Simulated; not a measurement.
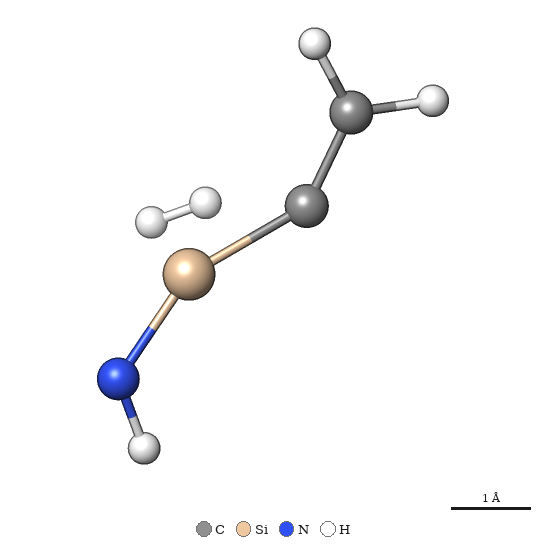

The picture shows a molecular structure as a ball-and-stick model.

The geometry was computed by an optimisation with PBE-D4/def2-SVP. No frequency run is at hand to confirm it as a minimum.

What does the picture show?

It has 9 atoms: 2 carbon, 5 hydrogen, 1 nitrogen and 1 silicon (C₂H₅NSi). Judged by distances it falls into 2 fragments: C2H3NSi, H2. This geometry has C1 symmetry. Coordination: 1 C trigonal planar; 1 C bent; 1 Si bent; 1 N bent.

Time and hardware: the run behind this (9 atoms in its input) took 13 s of wall time on 2 threads of Intel Xeon 6975P-C. The host was shared, and the program was a development build.
